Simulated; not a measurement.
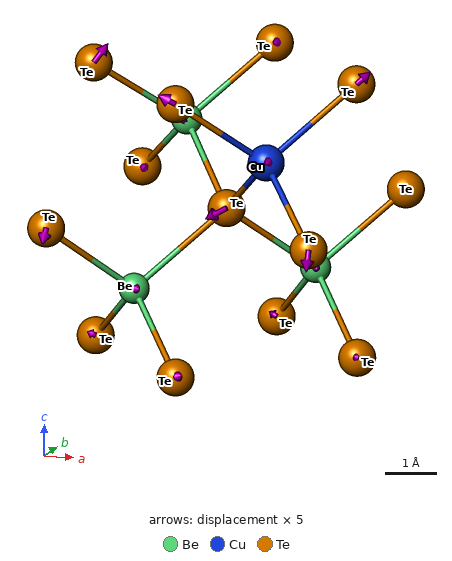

This is a relaxation of a defect cell of composition Be$_{30}$Cu$_{2}$Te$_{32}$. The starting structure is drawn; purple arrows show the displacements, magnified 5 times.

Style: ball-and-stick. Shown: the atoms within 4.2 Å of the atom that moves most (axes of the cell of the calculation), from a free direction.

These are results of DFT, PBEsol, PAW, plane waves, not measurements. Set-up: plane-wave cutoff 420 eV; k-point mesh 1 × 1 × 1; mesh shifted by (0.25, 0.25, 0.25); collinear spin; atoms relaxed in a fixed cell; force threshold 0.03 eV/Å; at most 80 steps.

**Atoms of which element are displaced furthest, and by how much?**

Tellurium: up to 0.11 Å, against 0.06 Å for beryllium.

**What did the optimiser do to the structure, and how much energy did it gain?**

The energy falls by 0.619 eV per cell of the calculation in 3 geometry steps. Largest force component: 1 eV/Å at the start, 0.023 eV/Å at the end. The atom that moves furthest is a Te atom (0.11 Å along [−2 0 −1]). By element the largest moves are Te 0.11 Å, Be 0.06 Å, Cu 0.06 Å. The cell doesn't change. Near-neighbour distances that change, for instance: Cu–Te 2.408 → 2.516 Å, Be–Te 2.491 → 2.399 Å, Cu–Te 2.400 → 2.492 Å, Cu–Te 2.449 → 2.521 Å. Bond angles that change, for instance: Be–Te–Cu 110.0° → 105.5°, Te–Be–Te 110.7° → 107.0°, Be–Te–Be 110.1° → 113.6°. The program noted that the starting moments weren't kept.

The PBEsol relaxation behind this (64 atoms in its input) needed 5.7 s (wall time) on one NVIDIA GB200 GPU, with 8 threads of Arm Neoverse V2. Command: `dft run in.yaml --threads 8 --pin off --max-ram 118750MiB --runs-dir r --events-out ev --progress --plain --backend cuda --devices 0, --max-vram 170GiB`. The host was shared, so the time is rough. The program was a development build.
